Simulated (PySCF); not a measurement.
# NMR shielding calculation of C3H11NP2Si

The run: NMR shielding calculation of C3H11NP2Si. Method and program: GIAO PBE0/pcSseg-1 NMR shielding, non-relativistic, gas phase (PySCF 2.14.0).

The geometry comes from this level: GFN2-xTB, NEB image 0 of 0 to 8. It belongs to a series of runs on one base structure; here: NEB image 0 of 0 to 8. Figures and captions count atoms from 1; the log counts them from 0 in places.

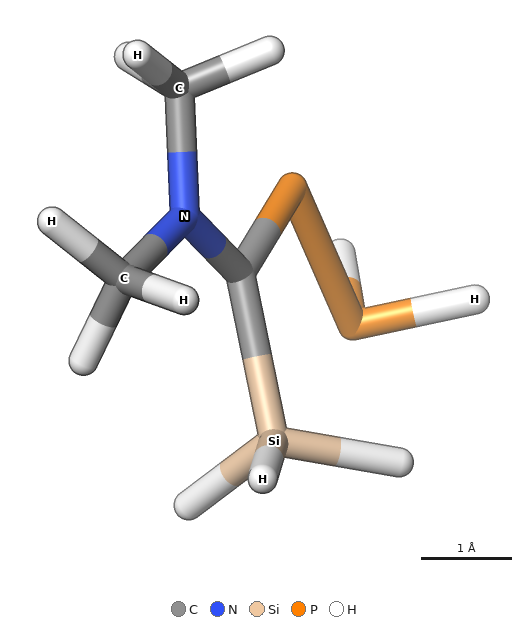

The input geometry (stick view, seen at a tilt). Bond lengths as drawn: C–H 1.09 to 1.10 Å, C–N 1.35 to 1.44 Å, C–P 1.73 Å, C–Si 1.91 Å, H–P 1.39 to 1.40 Å, H–Si 1.46 to 1.47 Å and P–P 2.15 Å.

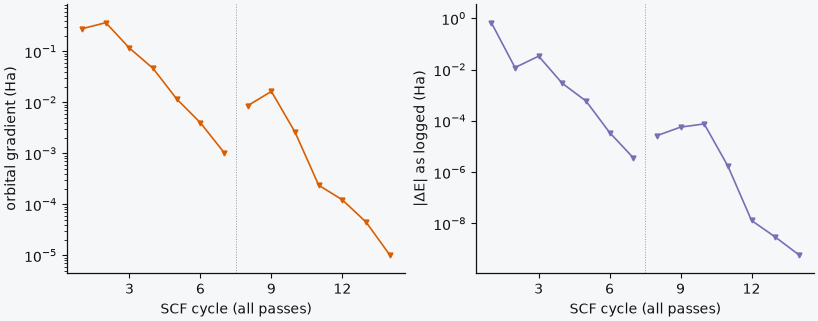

Convergence of the self-consistent field: orbital gradient and size of the energy change against the SCF cycle. The dotted line marks the change from a coarse to the final integration grid. The first 7 cycles use a coarse grid, the final grid takes over at cycle 8, and the field converges after 14 cycles in all.

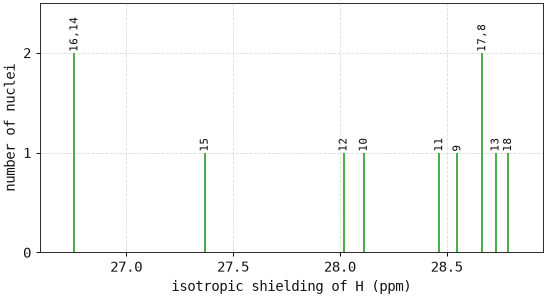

Isotropic shieldings of the hydrogen nuclei in this fixed geometry, labelled by atom number; shielding grows to the right, so chemical shift grows to the left. The least shielded is H16 (26.7 ppm), the most shielded H18 (28.8 ppm).

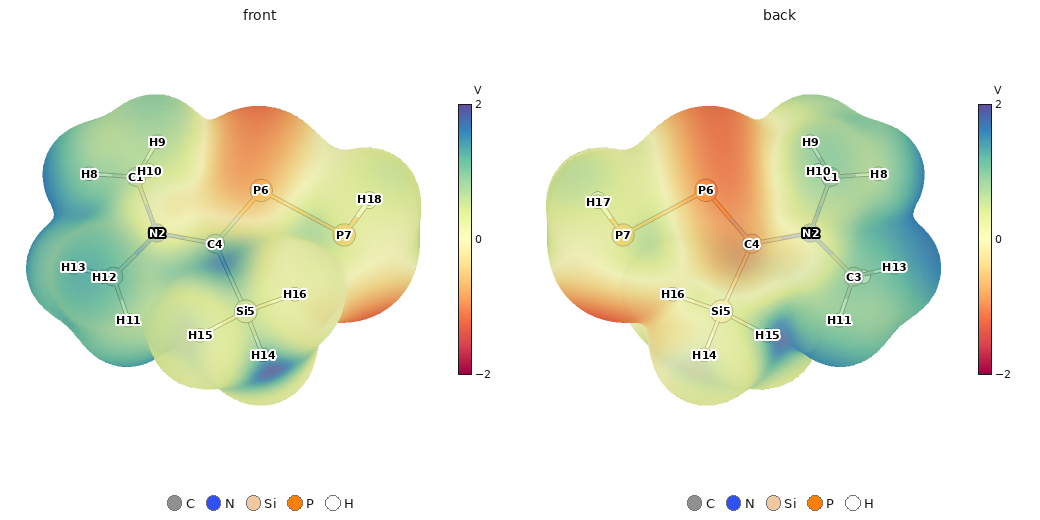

The electrostatic potential painted on the density surface at 0.004 e/bohr³, seen at a tilt and from behind; red is negative and blue positive. Its dipole moment is 3.49 D.

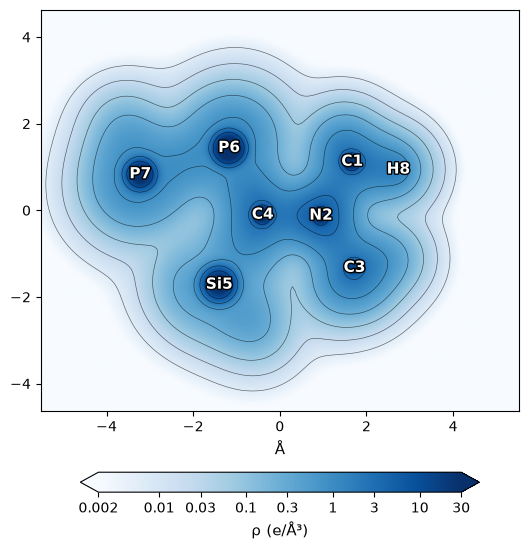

Total electron density on the plane of atoms N2, C4 and P6. Atoms in the plane: C, N, Si, P and H. C–N (1.35 Å): ρ is about 2.3 e/Å³ halfway. C–P (1.73 Å): ρ is about 1.3 e/Å³ halfway. C–Si (1.91 Å): ρ at the midpoint is about 0.89 e/Å³. C–H (1.09 Å): ρ at the midpoint is about 2 e/Å³.

These pictures come from the run below.

**Input file**
```
{"job": {"kind": "nmr", "xc": "PBE0", "basis": "pcSseg-1", "pop": false}, "charge": 0, "multiplicity": 1}
C     -1.243100     1.861700    -0.177800
N     -1.003400     0.444400    -0.128500
C     -2.134500    -0.432600    -0.288400
C      0.266800     0.000500    -0.023000
Si     0.632000    -1.837900     0.347600
P      1.531700     1.174000    -0.061500
P      3.247400    -0.116000    -0.047600
H     -2.310500     2.067200    -0.198600
H     -0.798300     2.344500     0.697600
H     -0.765800     2.298300    -1.062700
H     -1.855800    -1.317100    -0.859500
H     -2.535800    -0.752900     0.679100
H     -2.921500     0.088900    -0.832400
H      1.079300    -2.486800    -0.884800
H     -0.599100    -2.469000     0.839400
H      1.611400    -1.937400     1.432000
H      4.062800     0.833100    -0.655900
H      3.727600     0.243200     1.213400
```

The first line tells a small driver script what to run in PySCF; the rest is the geometry in Å.

Command:
```bash
OMP_NUM_THREADS=1 python <driver script> task.json out
```

**Log**
```
coarse grid: 16016 points
cycle   1  E = -1147.1242815561  dE =  6.733e-01  |g| = 2.797e-01  |ddm| = 3.859e+00
cycle   2  E = -1147.1122832058  dE =  1.200e-02  |g| = 3.673e-01  |ddm| = 9.089e-01
cycle   3  E = -1147.1455907080  dE = -3.331e-02  |g| = 1.165e-01  |ddm| = 5.407e-01
cycle   4  E = -1147.1484917630  dE = -2.901e-03  |g| = 4.648e-02  |ddm| = 1.694e-01
cycle   5  E = -1147.1490888944  dE = -5.971e-04  |g| = 1.169e-02  |ddm| = 6.675e-02
cycle   6  E = -1147.1491240883  dE = -3.519e-05  |g| = 4.005e-03  |ddm| = 1.672e-02
cycle   7  E = -1147.1491277387  dE = -3.650e-06  |g| = 1.042e-03  |ddm| = 3.964e-03
final grid: 139488 points
cycle   8  E = -1147.1888852002  dE = -2.660e-05  |g| = 8.667e-03  |ddm| = 3.155e-02
cycle   9  E = -1147.1888280708  dE =  5.713e-05  |g| = 1.649e-02  |ddm| = 2.668e-02
cycle  10  E = -1147.1889041361  dE = -7.607e-05  |g| = 2.621e-03  |ddm| = 2.058e-02
cycle  11  E = -1147.1889058708  dE = -1.735e-06  |g| = 2.391e-04  |ddm| = 2.885e-03
cycle  12  E = -1147.1889058840  dE = -1.312e-08  |g| = 1.232e-04  |ddm| = 5.024e-04
cycle  13  E = -1147.1889058870  dE = -2.983e-09  |g| = 4.538e-05  |ddm| = 1.461e-04
cycle  14  E = -1147.1889058876  dE = -6.039e-10  |g| = 1.033e-05  |ddm| = 6.685e-05
converged SCF energy = -1147.1889058876

GIAO shielding tensors (ppm)
atom      isotropic    diamagn.    paramagn.     s11        s22        s33       span
  0 C      140.667     246.661    -105.995    118.365    128.461    175.174     56.808
  1 N      127.818     331.188    -203.370     12.999    182.789    187.666    174.667
  2 C      137.964     246.172    -108.209    106.907    128.656    178.327     71.420
  3 C      -25.525     262.788    -288.313   -197.449    -13.749    134.623    332.073
  4 Si     438.192     880.319    -442.127    417.311    439.809    457.456     40.145
  5 P      220.917     969.838    -748.921   -107.772    333.709    436.813    544.586
  6 P      533.106     967.695    -434.589    413.417    578.065    607.836    194.419
  7 H       28.677      29.922      -1.245     24.286     28.258     33.488      9.202
  8 H       28.550      30.106      -1.556     24.541     26.987     34.123      9.582
  9 H       28.112      30.003      -1.891     24.219     26.542     33.577      9.358
 10 H       28.465      30.584      -2.119     23.727     28.412     33.257      9.530
 11 H       28.018      29.891      -1.873     24.346     25.595     34.111      9.765
 12 H       28.729      29.984      -1.255     24.186     28.014     33.988      9.802
 13 H       26.782      28.741      -1.959     23.437     25.212     31.695      8.258
 14 H       27.368      30.043      -2.675     23.241     27.649     31.213      7.972
 15 H       26.735      29.406      -2.671     21.984     27.792     30.428      8.445
 16 H       28.656      30.358      -1.702     23.482     26.372     36.115     12.633
 17 H       28.788      30.489      -1.701     23.200     26.440     36.723     13.523
```

**Key numbers**

```csv
quantity,value
outcome,converged
total energy,−1147.188906 hartree
HOMO,−5.61 eV
LUMO,−1.03 eV
dipole moment,3.49 D
"isotropic shielding, C",−25.5 to 140.7 ppm
"isotropic shielding, N",127.8 ppm
"isotropic shielding, Si",438.2 ppm
"isotropic shielding, P",220.9 to 533.1 ppm
"isotropic shielding, H",26.7 to 28.8 ppm
hardware,"1 CPU thread, shared host"
wall time,1.8 min
peak memory,0.95 GiB
```

Hardware used: one thread of Intel Xeon at 2.5 GHz. The machine was shared with other jobs.
